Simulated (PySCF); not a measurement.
C₃H₉FOSi₂

```csv
atom,x (Å),y (Å),z (Å)
C,2.7792,0.1652,0.5972
Si,0.9111,-0.0953,0.8817
Si,-0.1280,0.4115,-1.1383
C,-1.9675,0.8389,-0.6173
F,-2.7844,1.0391,-1.7088
C,-2.4271,-0.2833,0.1996
O,-1.8516,-0.6602,1.1959
H,3.0082,1.1920,0.3278
H,3.3459,-0.0680,1.4931
H,3.1564,-0.4707,-0.1986
H,0.7405,-1.4904,1.2948
H,0.5106,0.8092,1.9668
H,0.2548,1.5965,-1.9203
H,-0.3004,-0.6553,-2.1345
H,-1.9523,1.7720,-0.0513
H,-3.3032,-0.8248,-0.1993
```

Geometry: GFN2-xTB.

Level of theory: PySCF 2.14.0, B3LYP/def2-SVPD, SCF density, gas phase.

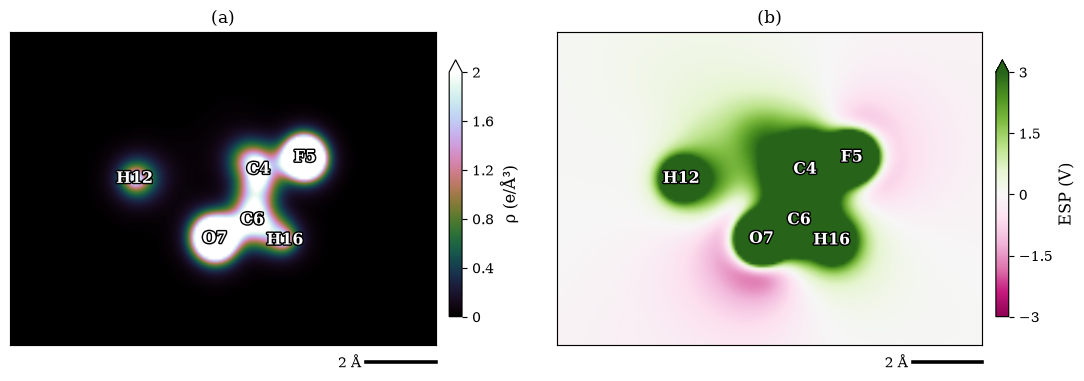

Figure 1. (a) electron density; (b) molecular electrostatic potential on the plane of atoms C4, C6 and O7.

Question: Interpret the plot.

Answer:
- The plane passes through C, F, O and H nuclei.
- C–O (1.21 Å): ρ at the midpoint is about 3.3 e/Å³.
- C–F (1.38 Å): the density is about 2.1 e/Å³ at the midpoint, with its minimum of 1.6 e/Å³ about 0.5 Å from C.
- C–C (1.46 Å): ρ is about 1.9 e/Å³ halfway.
- C–H (1.10 Å): ρ at the midpoint is about 2 e/Å³.
- In this plane, outside the dense part of the molecule, the potential is most negative (−1.7 V) near O7.

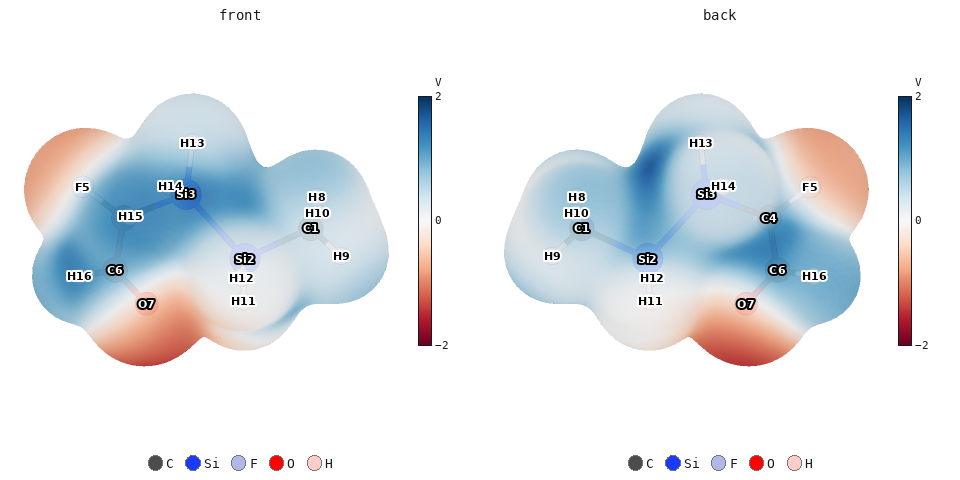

Figure 2. The electrostatic potential painted on the density surface at 0.002 e/bohr³, seen from the front and from behind; red is negative and blue positive.

Question: Describe the electrostatic potential map.

Answer: The most negative region (about −1.4 V) lies over O7, the most positive (about +1.5 V) over Si3. O7 is a likely acceptor of a hydrogen bond.

Question: What dipole moment does the calculation give?

Answer: Its dipole moment is 1.21 D.

Timing: the TDDFT B3LYP/def2-SVPD run behind this (16 atoms in its input) took 95 s on one thread of Arm Neoverse N1, with a peak memory of 0.89 GiB. The host was shared, so the time is rough.
